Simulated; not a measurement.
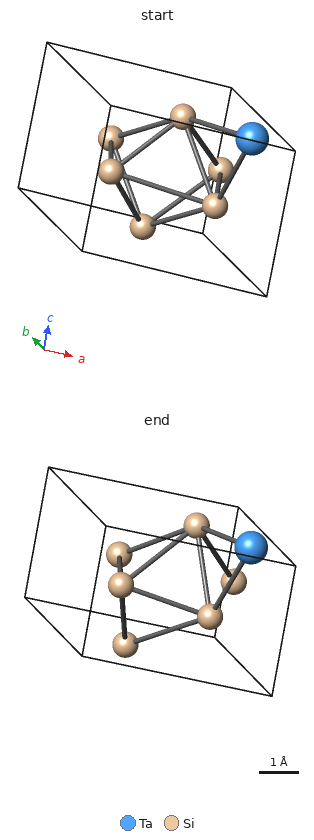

The structure of crystalline TaSi₆ (a generated structure, set up in P1) (coarse preliminary run) before (top) and after (bottom) a relaxation, at one scale.

Style: ball-and-stick. Shown: the cell of the calculation, slightly off an axis.

All numbers below come from DFT PBE, scalar-relativistic, plane waves, PAW. (plane-wave cutoff 420 eV; k-point mesh 4 × 4 × 4; occupations gaussian; smearing width 0.1 eV; no spin polarisation; cell and atoms relaxed; force threshold 0.04 eV/Å; at most 70 steps)

Question: What changed between the two?

Answer: The atom that moves furthest relative to the cell is a Si atom (0.63 Å along [−2 −1 −2]). Largest moves by element: Si 0.63 Å, Ta 0.21 Å. The drawn cell changes as follows: a 5.123 → 5.300 Å (+3.5 %), b 5.213 → 5.277 Å (+1.2 %), c 5.290 → 5.073 Å (−4.1 %), α 116.3° → 121.6°, β 104.0° → 105.6°, γ 95.3° → 90.1°; the volume changes by −4.1 %. Near-neighbour distances that change, for instance: Si–Si 3.262 → 2.451 Å, Si–Si 2.588 → 3.385 Å, Si–Si 3.142 → 2.627 Å, Si–Si 3.284 → 2.821 Å. Among the angles between lasting bonds that change: Ta–Si–Si 144.2° → 110.6°, Ta–Si–Si 122.8° → 153.7°, Si–Si–Si 98.1° → 78.0°. The space group stays P1 (No. 1). The energy falls by 191 meV per atom in 9 accepted moves (11 points after the start). Largest force component: 1.3 eV/Å at the start, 0.016 eV/Å at the end. The pressure goes from 0.60 to 0.00 GPa. The line search rejected the trial step at point 6 of the run, counted from 0. At 1 point the geometry stayed and the basis and grid were re-selected for the new cell (energy shift of 0.2 meV per atom at most each time). Cost: 2.2 min on 1 thread of Arm Neoverse V2, with other jobs on the host, peak memory 0.39 GiB.
